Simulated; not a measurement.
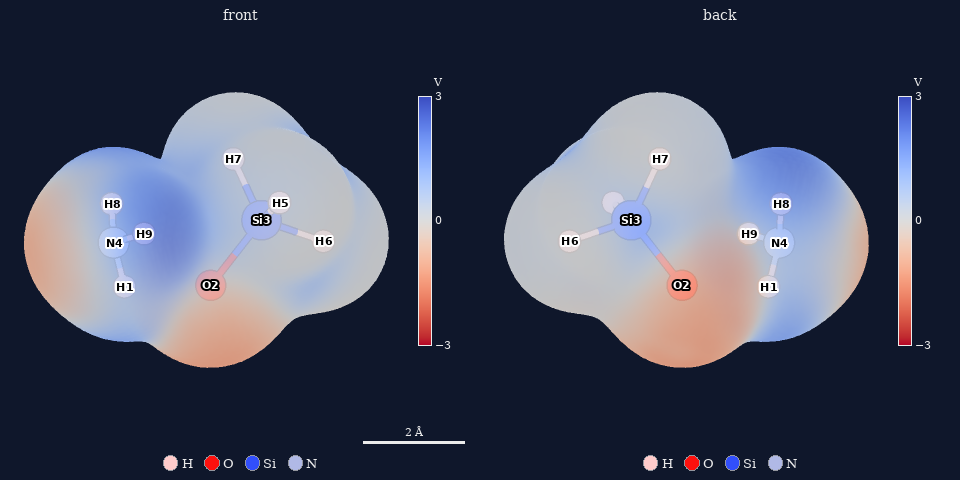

Figure 1: NH3···H3OSi (doublet). The molecular electrostatic potential painted on the density surface at 0.002 e/bohr³, seen from the front and from behind; the colour scale runs from red (negative) to blue (positive).

The product side of a reaction path; geometry: PBE0-D4/def2-TZVP.

Computed with UKS PBE0-D4/def2-TZVPP.

```yaml
atoms:
  - { symbol: H, position_ang: [0.6048, -1.1412, 1.3794] }
  - { symbol: O, position_ang: [1.2396, 0.0306, 0.0508] }
  - { symbol: Si, position_ang: [0.2496, 0.8543, -0.9751] }
  - { symbol: N, position_ang: [-0.4071, -1.2017, 1.3683] }
  - { symbol: H, position_ang: [-0.6809, 1.7763, -0.2628] }
  - { symbol: H, position_ang: [1.1684, 1.6517, -1.8365] }
  - { symbol: H, position_ang: [-0.5706, -0.0477, -1.8335] }
  - { symbol: H, position_ang: [-0.7578, -1.5984, 0.5100] }
  - { symbol: H, position_ang: [-0.8462, -0.3238, 1.5996] }
```

> Which sites attract a positive test charge, and which a negative one?

A positive charge is drawn to the negative regions and a negative charge to the positive ones. The most negative region (about −1.2 V, or −28 kcal/mol for a unit charge) lies over O2, the most positive (about +2.1 V, or +48 kcal/mol for a unit charge) over H8 and H9. O2 is a likely acceptor of a hydrogen bond.

Time and hardware: the PBE0-D4/def2-TZVPP run behind this (9 atoms in its input) needed 20 s on 4 threads of AMD EPYC. Command: `dft run in.yaml --threads 4 --pin off --events-out ev --progress --plain --max-ram 9574MiB`. The host was shared, so the time is rough. The program was a development build.
